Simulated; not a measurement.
# Dielectric response of BAs (110) films, part 3 of 4

Wanted: ε of zincblende BAs (110) by finite fields on slabs, and the band edges against the vacuum where run.

Plane-wave DFT, PBE, built-in PAW (the session's first sound run).

So far, gap on the k-mesh (eV): step 3 (relaxation, 16 atoms, units 8) 0.291; step 4 (the relaxed film, single point, 16 atoms, units 8) 0.291; step 5 (atoms held, 16 atoms, units 8, field 0.05 V/Å) 0.268; step 6 (atoms held, 16 atoms, units 8, field -0.05 V/Å) 0.268; step 8 (relaxation, 24 atoms, units 12) 0.253.

**9. The relaxed film, single point, 24 atoms, units 12**

The next thickness, treated alike, so that differences show the interior and the faces cancel.

The input, input.yaml:

```yaml
crystal:
  lattice:
    - [3.37997041, 0.0, 0.0]
    - [0.0, 4.78, 0.0]
    - [0.0, 0.0, 36.5898372774]
  atoms:
    - { symbol: B, position: [0.5, 0.5557801911, 0.2541919417] }
    - { symbol: As, position: [0.0, 0.7649749456, 0.2388946766] }
    - { symbol: B, position: [0.0, -0.0067418116, 0.290047689] }
    - { symbol: As, position: [0.5, 0.2401908785, 0.2904067636] }
    - { symbol: B, position: [0.5, 0.4942236314, 0.337431392] }
    - { symbol: As, position: [0.0, 0.7444737576, 0.3367130407] }
    - { symbol: B, position: [0.0, -0.0075252047, 0.3835581212] }
    - { symbol: As, position: [0.5, 0.2430749001, 0.3837057453] }
    - { symbol: B, position: [0.5, 0.4927258035, 0.4302267507] }
    - { symbol: As, position: [0.0, 0.7432706764, 0.4301358075] }
    - { symbol: B, position: [0.0, -0.0075364665, 0.476711901] }
    - { symbol: As, position: [0.5, 0.2430888428, 0.4767404937] }
    - { symbol: B, position: [0.5, 0.4924635303, 0.5232880984] }
    - { symbol: As, position: [0.0, 0.7430888406, 0.5232595052] }
    - { symbol: B, position: [0.0, -0.0072742063, 0.5697732491] }
    - { symbol: As, position: [0.5, 0.2432706683, 0.5698641917] }
    - { symbol: B, position: [0.5, 0.4924747754, 0.6164418793] }
    - { symbol: As, position: [0.0, 0.7430748822, 0.6162942544] }
    - { symbol: B, position: [0.0, -0.005776397, 0.6625686087] }
    - { symbol: As, position: [0.5, 0.2444737288, 0.6632869596] }
    - { symbol: B, position: [0.5, 0.4932581513, 0.7099523113] }
    - { symbol: As, position: [0.0, 0.7401908413, 0.7095932369] }
    - { symbol: B, position: [0.0, 0.0557801427, 0.745808059] }
    - { symbol: As, position: [0.5, 0.2649748982, 0.7611053232] }
kpoints:
  mp_grid: { grid: [8, 6, 1] }
hamiltonian:
  xc: pbe
scf:
  occupations: { method: fixed }
  convergence: { dr2_threshold: 1.0e-09 }
efield:
  axis: 3
  dipole_correction: true
  ramp_position: 0.97
  ramp_width: 0.06
output:
  eigenvalues: true
  dos: { projected: true, e_range: [-7, 7] }
  write_potential: true
  write_density: true
  volumetric_format: npy
checkpoint:
  write: end12.run
  compress: false
  write_wavefunctions: false
```

Launch:

```
> dft run input.yaml --threads 4 --pin off --max-ram 8192MiB --backend cpu --events-out ev --progress --plain --runs-dir out
```

Numbers of over 12 decimals in the logs are rounded to 6 here.

The program printed:

```text
[...]
Crystal: 24 atoms, lattice volume = 591.155 Å³
Basis set: ecut = 420 eV, 11523 PW (Γ)
Bands: 132, of which v1, the nominal top of the filled ones, is band 108 counted from 1 (107 counted from 0)
Symmetry: 2 space group operations
k-points: 20 of 48 (time reversal used)
[...]
k-point 0: bands = [... 104 lower, 3.6381, 3.7459, 3.7994, 3.8641, 5.3924, 5.4874, 5.5018, 5.7798, ... 20 higher]
  k-point 1: bands = [... 104 lower, 3.2731, 3.2972, 3.4519, 3.5677, 5.1841, 5.3473, 5.6207, 5.8990, ... 20 higher]
  k-point 2: bands = [... 104 lower, 2.5597, 2.5613, 3.0367, 3.0372, 5.0001, 5.0500, 5.6268, 6.1346, ... 20 higher]
  k-point 19: bands = [... 104 lower, 2.1049, 2.1049, 2.7995, 2.7995, 4.8930, 4.8930, 6.8923, 6.8923, ... 20 higher]
[key lines of the parts left out:]
SCF converged after 13 iterations
Free energy (F): -60142.259318 eV
Fermi energy:    3.864116 eV
Dipole field:    D = -0.000001 V/Å  (p = -0.000002 e·Å, saw-weighted, corrected)
Work function:   Φ+ = 5.0094 eV   Φ− = 5.0094 eV
```

Run time: 88 s. Hardware: 4 threads of Arm Neoverse V1, shared host; peak memory 2.7 GiB; 5.8 min of CPU time.

This step gave:

| Property | Result |
| --- | --- |
| gap on the k-mesh | 0.2535 eV |
| dipole along the normal | -1.82e-6 e·Å |

Running mean over 1.69 Å of the planar mean; the ramp of the sawtooth is left out. The electron's electrostatic potential energy less the highest filled level by z:

| z (Å) | electron's electrostatic potential energy less the highest filled level (eV) |
| --- | --- |
| 4 | 5.01 |
| 6 | 4.98 |
| 8 | 1.49 |
| 10 | -4.62 |
| 12 | -4.10 |
| 14 | -4.14 |
| 16 | -4.17 |
| 18 | -4.16 |
| 20 | -4.15 |
| 22 | -4.14 |
| 24 | -4.11 |
| 26 | -4.23 |
| 28 | -1.56 |
| 30 | 4.84 |
| 32 | 5.01 |

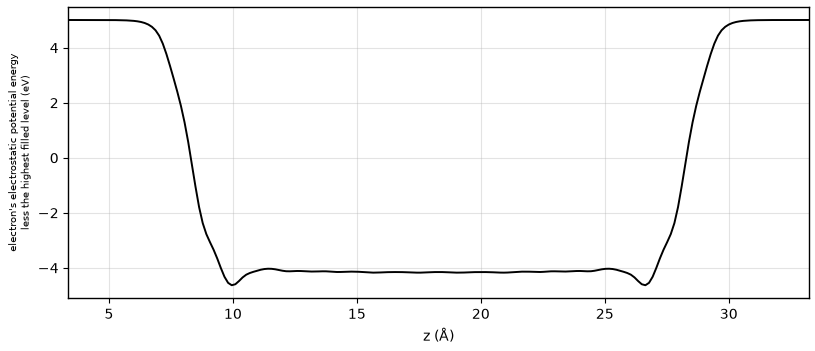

Electron's electrostatic potential energy less the highest filled level, plotted against z.

The gap is 0.25 eV, with the valence edge 5.01 eV and the conduction edge 4.76 eV under the upper vacuum level.

**10. Single point, 24 atoms, units 12, field 0.05 V/Å**

Changes to input.yaml since step 9:

```diff
@@ -36,3 +36,3 @@
   occupations: { method: fixed }
-  convergence: { dr2_threshold: 1.0e-09 }
+  convergence: { dr2_threshold: 1.0e-10 }
 efield:
@@ -42,5 +42,4 @@
   ramp_width: 0.06
+  amplitude: 0.05
 output:
-  eigenvalues: true
-  dos: { projected: true, e_range: [-7, 7] }
   write_potential: true
@@ -48,5 +47 @@
   volumetric_format: npy
-checkpoint:
-  write: end12.run
-  compress: false
-  write_wavefunctions: false
```

The program printed:

```text
[...]
Crystal: 24 atoms, lattice volume = 591.155 Å³
Basis set: ecut = 420 eV, 11523 PW (Γ)
Bands: 132, of which v1, the nominal top of the filled ones, is band 108 counted from 1 (107 counted from 0)
Symmetry: 2 space group operations
k-points: 20 of 48 (time reversal used)
[...]
k-point 0: bands = [... 104 lower, 3.6352, 3.7446, 3.8031, 3.8673, 5.3845, 5.4906, 5.5038, 5.7799, ... 20 higher]
  k-point 1: bands = [... 104 lower, 3.2634, 3.3112, 3.4473, 3.5733, 5.1790, 5.3506, 5.6210, 5.8985, ... 20 higher]
  k-point 2: bands = [... 104 lower, 2.5520, 2.5698, 3.0001, 3.0739, 4.9807, 5.0689, 5.6263, 6.1341, ... 20 higher]
  k-point 19: bands = [... 104 lower, 2.0818, 2.1293, 2.7591, 2.8399, 4.8539, 4.9319, 6.8894, 6.8938, ... 20 higher]
[key lines of the parts left out:]
SCF converged after 15 iterations
Free energy (F): -60142.261508 eV
Fermi energy:    3.867257 eV
Dipole field:    D = 0.026824 V/Å  (p = 0.087631 e·Å, saw-weighted, corrected)
```

Wall time 87 s (4 threads); peak memory 2.6 GiB; 5.8 min of CPU time.

The dipole is 0.0876 e·Å, and the gap on the mesh 0.211 eV.

**11. Single point, 24 atoms, units 12, field -0.05 V/Å**

Changes to input.yaml since step 10:

```diff
@@ -42,3 +42,3 @@
   ramp_width: 0.06
-  amplitude: 0.05
+  amplitude: -0.05
 output:
```

The program printed:

```text
[...]
Crystal: 24 atoms, lattice volume = 591.155 Å³
Basis set: ecut = 420 eV, 11523 PW (Γ)
Bands: 132, of which v1, the nominal top of the filled ones, is band 108 counted from 1 (107 counted from 0)
Symmetry: 2 space group operations
k-points: 20 of 48 (time reversal used)
[...]
k-point 0: bands = [... 104 lower, 3.6352, 3.7446, 3.8031, 3.8673, 5.3845, 5.4906, 5.5038, 5.7799, ... 20 higher]
  k-point 1: bands = [... 104 lower, 3.2634, 3.3112, 3.4473, 3.5733, 5.1790, 5.3506, 5.6210, 5.8985, ... 20 higher]
  k-point 2: bands = [... 104 lower, 2.5520, 2.5698, 3.0001, 3.0739, 4.9807, 5.0689, 5.6263, 6.1341, ... 20 higher]
  k-point 19: bands = [... 104 lower, 2.0818, 2.1293, 2.7591, 2.8399, 4.8539, 4.9319, 6.8894, 6.8938, ... 20 higher]
[key lines of the parts left out:]
SCF converged after 15 iterations
Free energy (F): -60142.261508 eV
Fermi energy:    3.867258 eV
Dipole field:    D = -0.026824 V/Å  (p = -0.087631 e·Å, saw-weighted, corrected)
```

The job ended after 89 s (4 threads; peak memory 2.6 GiB; 5.9 min of CPU time).

The dipole is -0.0876 e·Å, and the gap on the mesh 0.211 eV.

**12. Response with the atoms held, 24 atoms, units 12**

This step: plane-wave DFT, PBE, built-in PAW; response to a field along the normal, atoms held.

This step gave:

| Item | Value |
| --- | --- |
| equivalent conductor thickness p/(ε₀AE) | 19.63 Å |
| distance between the outer atoms | 19.11 Å |
| thickness | 20.28 Å |
| inner field over outer field | 0.09714 |
| local ε in the middle | 10.29 |

Local field over the applied field, running mean. From the potentials at -0.05 and 0.05 V/Å; running mean over 1.69 Å, taken twice. Table of local field over applied field by z:

```
z (Å)  local field over applied field
  5.0                           0.991
  7.5                           0.572
 10.0                          0.0697
 12.5                          0.0884
 15.0                          0.0948
 17.5                          0.0970
 20.0                          0.0965
 22.5                          0.0931
 25.0                          0.0866
 27.5                           0.119
 30.0                           0.847
```

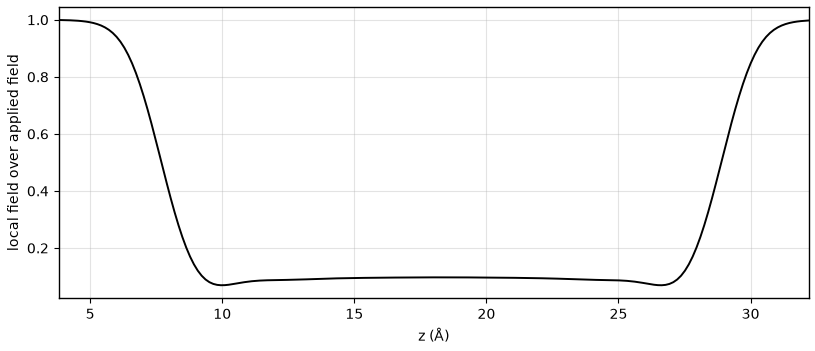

Local field over applied field, plotted against z.

The induced dipole is that of a conductor 19.63 Å thick.

**13. Field on, atoms free, units 12, field 0.05 V/Å**

This step: plane-wave DFT, PBE, built-in PAW.

Now the atoms may follow the field. A weak field makes forces of meV/Å to tens of meV/Å, so the force tolerance is set well below the usual one.

Changes to input.yaml since step 11:

```diff
@@ -42,3 +42,6 @@
   ramp_width: 0.06
-  amplitude: -0.05
+  amplitude: 0.05
+relax:
+  f_tol: 0.0006
+  max_steps: 70
 output:
```

The program printed:

```text
[...]
Crystal: 24 atoms, lattice volume = 591.155 Å³
Basis set: ecut = 420 eV, 11523 PW (Γ), exchange–correlation on 48×64×500 points (8 copies of the dense FFT grid, shifted against one another)
Bands: 132, of which v1, the nominal top of the filled ones, is band 108 counted from 1 (107 counted from 0)
Symmetry: 2 space group operations
k-points: 20 of 48 (time reversal used)
[...]
SCF iter   1: F=—  HF=-60148.701630 eV  |F-HF|=—  |Δ(HF+E_count)|=         —  Δρ=5.44e-2  dr2=2.19e1  ethr=3.10e-3  p=0.095 e·Å  D=2.90e-2 V/Å  ΔV_dip=-1.06 eV  dr2_dipole=9.62e-4  V_vac-E_F(+/−)=7.32/6.70 eV  ⟨swp⟩=5.0  Hψ=7993  notcnv=0  defer=439
[...]
SCF iter  15: F=-60142.261454 eV  HF=-60142.261454 eV  |F-HF|=2.62e-10  |Δ(HF+E_count)|=  3.27e-10  Δρ=6.92e-8  dr2=1.85e-11  ethr=1.00e-12  p=0.088 e·Å  D=2.68e-2 V/Å  ΔV_dip=-0.98 eV  dr2_dipole=1.21e-13  V_vac-E_F(+/−)=5.34/4.64 eV  ⟨swp⟩=7.0  Hψ=11444  notcnv=0
SCF 1 converged in 15 iterations: F = -60142.261454 eV  dr2 = 1.85e-11
[...]
relax step   1: F+E_penalty+E_count = -60142.26145390 eV  Δ(F+E_penalty+E_count) = +0.000e0 eV  max|allowed force component| = 3.672e-3 eV/Å  Δτ_max = 0.0000 Å  (15 SCF iters, accepted)
[...]
SCF iter   9: F=-60142.261458 eV  HF=-60142.261458 eV  |F-HF|=1.16e-10  |Δ(HF+E_count)|=  2.55e-10  Δρ=7.04e-8  dr2=2.88e-11  ethr=1.00e-12  p=0.088 e·Å  D=2.69e-2 V/Å  ΔV_dip=-0.99 eV  dr2_dipole=1.91e-14  V_vac-E_F(+/−)=5.34/4.64 eV  ⟨swp⟩=7.0  Hψ=11988  notcnv=0
SCF 2 converged in 9 iterations: F = -60142.261458 eV  dr2 = 2.88e-11
relax step   2: F+E_penalty+E_count = -60142.26145794 eV  Δ(F+E_penalty+E_count) = -4.047e-6 eV  max|allowed force component| = 3.230e-3 eV/Å  Δτ_max = 0.0020 Å  (9 SCF iters, accepted)
SCF iter   1: F=—  HF=-60142.261488 eV  |F-HF|=—  |Δ(HF+E_count)|=         —  Δρ=3.17e-5  dr2=4.48e-6  ethr=2.19e-8  p=0.088 e·Å  D=2.69e-2 V/Å  ΔV_dip=-0.99 eV  dr2_dipole=3.44e-7  V_vac-E_F(+/−)=5.34/4.64 eV  ⟨swp⟩=2.0  Hψ=4040  notcnv=0  defer=440
[...]
SCF iter   8: F=-60142.261460 eV  HF=-60142.261460 eV  |F-HF|=4.07e-10  |Δ(HF+E_count)|=  1.96e-10  Δρ=6.56e-8  dr2=2.97e-11  ethr=1.00e-12  p=0.088 e·Å  D=2.69e-2 V/Å  ΔV_dip=-0.98 eV  dr2_dipole=3.73e-13  V_vac-E_F(+/−)=5.34/4.64 eV  ⟨swp⟩=7.1  Hψ=11156  notcnv=0
SCF 3 converged in 8 iterations: F = -60142.261460 eV  dr2 = 2.97e-11
relax step   3: F+E_penalty+E_count = -60142.26146017 eV  Δ(F+E_penalty+E_count) = -2.227e-6 eV  max|allowed force component| = 1.111e-3 eV/Å  Δτ_max = 0.0008 Å  (8 SCF iters, accepted)
SCF iter   1: F=—  HF=-60142.261460 eV  |F-HF|=—  |Δ(HF+E_count)|=         —  Δρ=4.05e-6  dr2=8.48e-8  ethr=3.73e-10  p=0.088 e·Å  D=2.69e-2 V/Å  ΔV_dip=-0.98 eV  dr2_dipole=3.99e-11  V_vac-E_F(+/−)=5.34/4.64 eV  ⟨swp⟩=3.0  Hψ=7350  notcnv=0  defer=440
[...]
SCF iter   5: F=-60142.261460 eV  HF=-60142.261460 eV  |F-HF|=2.84e-10  |Δ(HF+E_count)|=  2.26e-10  Δρ=9.62e-8  dr2=5.74e-11  ethr=1.00e-12  p=0.088 e·Å  D=2.69e-2 V/Å  ΔV_dip=-0.98 eV  dr2_dipole=1.67e-11  V_vac-E_F(+/−)=5.34/4.64 eV  ⟨swp⟩=7.7  Hψ=12638  notcnv=0
SCF 4 converged in 5 iterations: F = -60142.261460 eV  dr2 = 5.74e-11
relax step   4: F+E_penalty+E_count = -60142.26146034 eV  Δ(F+E_penalty+E_count) = -1.701e-7 eV  max|allowed force component| = 4.595e-4 eV/Å  Δτ_max = 0.0001 Å  (5 SCF iters, accepted)
[...]
SCF converged after 5 iterations
[...]
Free energy (F): -60142.261460 eV
[...]
Internal energy: -60142.261460 eV  (E = F + TS)
E sigma→0 (E₀):  -60142.261460 eV
Fermi energy:    3.867237 eV
Dipole field:    D = 0.026897 V/Å  (p = 0.087869 e·Å, saw-weighted, corrected)
Work function:   not extracted (applied field tilts the vacuum); planar V_es + V_field profile in the machine report
[...]
--- Forces (eV/Å), atoms counted from 1 ---
  atom   1  B      0.00000000    -0.00017568     0.00012142
  atom   2  As     0.00000000    -0.00017103    -0.00015176
  atom   3  B      0.00000000     0.00013211     0.00045915
  atom   4  As     0.00000000     0.00001852    -0.00035356
  atom   5  B      0.00000000     0.00014713     0.00005562
  atom   6  As     0.00000000     0.00006244    -0.00016778
  atom   7  B      0.00000000     0.00004246    -0.00002420
  atom   8  As     0.00000000    -0.00000973     0.00004326
  atom   9  B      0.00000000     0.00001863    -0.00009214
  atom  10  As     0.00000000    -0.00001417     0.00008254
  atom  11  B      0.00000000    -0.00001110    -0.00007251
  atom  12  As     0.00000000    -0.00000455     0.00013429
  atom  13  B      0.00000000     0.00001216    -0.00014727
  atom  14  As     0.00000000     0.00004146     0.00009470
  atom  15  B      0.00000000    -0.00006084    -0.00009435
  atom  16  As     0.00000000    -0.00004808     0.00013888
  atom  17  B      0.00000000    -0.00002168    -0.00008154
  atom  18  As     0.00000000     0.00006667     0.00008837
  atom  19  B      0.00000000    -0.00022722     0.00006509
  atom  20  As     0.00000000     0.00000698    -0.00005387
  atom  21  B      0.00000000    -0.00028911     0.00035689
  atom  22  As     0.00000000     0.00007738    -0.00039361
  atom  23  B      0.00000000     0.00016263     0.00016918
  atom  24  As     0.00000000     0.00024558    -0.00018598
  max |Σ_I F_I| component: 9.18e-6 eV/Å
--- Band table (eV; the first three rows and the last of 20) ---
  k-point 0: bands = [... 104 lower, 3.6353, 3.7446, 3.8027, 3.8672, 5.3848, 5.4904, 5.5038, 5.7798, ... 20 higher]
  k-point 1: bands = [... 104 lower, 3.2633, 3.3111, 3.4475, 3.5728, 5.1792, 5.3505, 5.6209, 5.8985, ... 20 higher]
  k-point 2: bands = [... 104 lower, 2.5517, 2.5701, 3.0010, 3.0728, 4.9807, 5.0686, 5.6264, 6.1341, ... 20 higher]
  k-point 19: bands = [... 104 lower, 2.0819, 2.1293, 2.7604, 2.8386, 4.8537, 4.9320, 6.8896, 6.8938, ... 20 higher]
--- Relaxed structure (4 steps of the walk, 4 accepted, 0 SCFs on fresh bases) ---
  F+E_penalty+E_count = -60142.26146034 eV   max|allowed force component| = 4.595e-4 eV/Å
  atoms:
    - { symbol: B, position: [0.5, 0.555575, 0.254185] }
    - { symbol: As, position: [0.0, 0.764806, 0.238902] }
    - { symbol: B, position: [0.0, -0.00680338, 0.290056] }
    - { symbol: As, position: [0.5, 0.240118, 0.290411] }
    - { symbol: B, position: [0.5, 0.494173, 0.337434] }
    - { symbol: As, position: [0.0, 0.744403, 0.336715] }
    - { symbol: B, position: [0.0, -0.00757098, 0.383558] }
    - { symbol: As, position: [0.5, 0.243026, 0.383708] }
    - { symbol: B, position: [0.5, 0.492683, 0.430227] }
    - { symbol: As, position: [0.0, 0.743215, 0.430137] }
    - { symbol: B, position: [0.0, -0.00756259, 0.476710] }
    - { symbol: As, position: [0.5, 0.243063, 0.476743] }
    - { symbol: B, position: [0.5, 0.492457, 0.523286] }
    - { symbol: As, position: [0.0, 0.743084, 0.523260] }
    - { symbol: B, position: [0.0, -0.00726828, 0.569770] }
    - { symbol: As, position: [0.5, 0.243272, 0.569866] }
    - { symbol: B, position: [0.5, 0.492519, 0.616438] }
    - { symbol: As, position: [0.0, 0.743126, 0.616296] }
    - { symbol: B, position: [0.0, -0.00571803, 0.662567] }
    - { symbol: As, position: [0.5, 0.244547, 0.663287] }
    - { symbol: B, position: [0.5, 0.493340, 0.709951] }
    - { symbol: As, position: [0.0, 0.740297, 0.709592] }
    - { symbol: B, position: [0.0, 0.056018, 0.745797] }
    - { symbol: As, position: [0.5, 0.265202, 0.761104] }
```

Run time: 3.5 min. Hardware: 4 threads; peak memory 2.1 GiB.

No atom moved by 0.005 Å in the relaxation.

This step gave:

```yaml
gap_on_the_k_mesh: 0.2122 eV
dipole_along_the_normal: 0.08787 e·Å
```

The relaxation took 4 steps and lowered the energy by 6.4e-6 eV; the largest force on the free atoms ends at 4.6e-4 eV/Å.

The dipole is 0.0879 e·Å, and the gap on the mesh 0.212 eV.

**14. Relaxing in the field, units 12, field -0.05 V/Å**

The opposite sign, again from the field-free geometry; the difference of the two cancels what relaxes without a field.

Changes to input.yaml since step 13:

```diff
@@ -42,3 +42,3 @@
   ramp_width: 0.06
-  amplitude: 0.05
+  amplitude: -0.05
 relax:
```

The program printed:

```text
[...]
Crystal: 24 atoms, lattice volume = 591.155 Å³
Basis set: ecut = 420 eV, 11523 PW (Γ), exchange–correlation on 48×64×500 points (8 copies of the dense FFT grid, shifted against one another)
Bands: 132, of which v1, the nominal top of the filled ones, is band 108 counted from 1 (107 counted from 0)
Symmetry: 2 space group operations
k-points: 20 of 48 (time reversal used)
[...]
- { symbol: B, position: [0.5, 0.492429, 0.616442] }
    - { symbol: As, position: [0.0, 0.743026, 0.616292] }
    - { symbol: B, position: [0.0, -0.0058275, 0.662566] }
    - { symbol: As, position: [0.5, 0.244403, 0.663285] }
    - { symbol: B, position: [0.5, 0.493197, 0.709944] }
    - { symbol: As, position: [0.0, 0.740118, 0.709589] }
    - { symbol: B, position: [0.0, 0.055575, 0.745815] }
    - { symbol: As, position: [0.5, 0.264806, 0.761098] }
[key lines of the parts left out:]
SCF converged after 5 iterations
Free energy (F): -60142.261460 eV
Fermi energy:    3.867237 eV
Dipole field:    D = -0.026897 V/Å  (p = -0.087870 e·Å, saw-weighted, corrected)
```

Elapsed: 3.5 min, on 4 threads; peak memory 2.1 GiB; 14 min of CPU time.

Hardly anything moved in the relaxation; the energy changed by under 0.2 meV an atom.

Numbers from this step:

```
dipole along the normal : -0.08787 e·Å
```

The relaxation took 4 steps and lowered the energy by 6.4e-6 eV; the largest force on the free atoms ends at 4.6e-4 eV/Å.

The dipole is -0.0879 e·Å, and the gap on the mesh 0.212 eV.

**15. Response with the atoms relaxed**

This step: plane-wave DFT, PBE, built-in PAW; response to a field along the normal, atoms relaxed.

The two relaxed runs give the static response.

Numbers from this step:

```yaml
equivalent_conductor_thickness_p_eps_0ae: 19.68 Å
inner_field_over_outer_field: 0.09640
local_eps_in_the_middle: 10.37
```

Local field over the applied field, running mean. From the potentials at -0.05 and 0.05 V/Å; running mean over 1.69 Å, taken twice. The local field over applied field by z:

```csv
z (Å),local field over applied field
5.0,0.991
7.5,0.560
10.0,0.0704
12.5,0.0873
15.0,0.0938
17.5,0.0967
20.0,0.0961
22.5,0.0945
25.0,0.0773
27.5,0.139
30.0,0.847
```

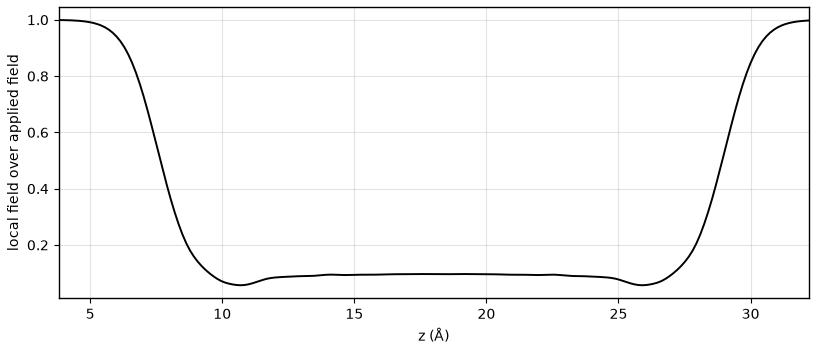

Local field over applied field, plotted against z.

The induced dipole is that of a conductor 19.68 Å thick.

**16. Electronic ε from the series**

This step: plane-wave DFT, PBE, built-in PAW; permittivity from the thickness series, atoms held.

Each added layer adds t(1 − 1/ε) to the dipole term, so the slope against thickness gives ε without a choice of where the film ends.

Numbers from this step:

```yaml
slope: 0.8984
intercept_of_the_fit: 2.464 Å
eps_of_the_interior: 9.839
```

Table of equivalent conductor thickness by distance between the outer atoms:

```
distance between the outer atoms (Å)  equivalent conductor thickness (Å)
                               12.30                                13.5
                               19.11                                19.6
```

By hand, from the thinnest and the thickest film: slope = (19.629 − 13.510) / (19.108 − 12.296) = 0.898, so ε = 1/(1 − 0.898) = 9.83.

(Continued in part 4 of 4.)

[Logs are printed without paths, hosts, clocks, repeated set-up lines and the standing remarks that a program may print on its own settings, such as how far it seeks lower states.]

[Hosts, paths, dates, database ids (printed as entryN), source tags and the programs' standing remarks are cut or masked in the printed files.]

[Maps of the electrostatic potential energy from the program leave out the sawtooth potential of an applied field or a dipole correction, so their vacuum need not be flat; planar profiles and work functions include it.]
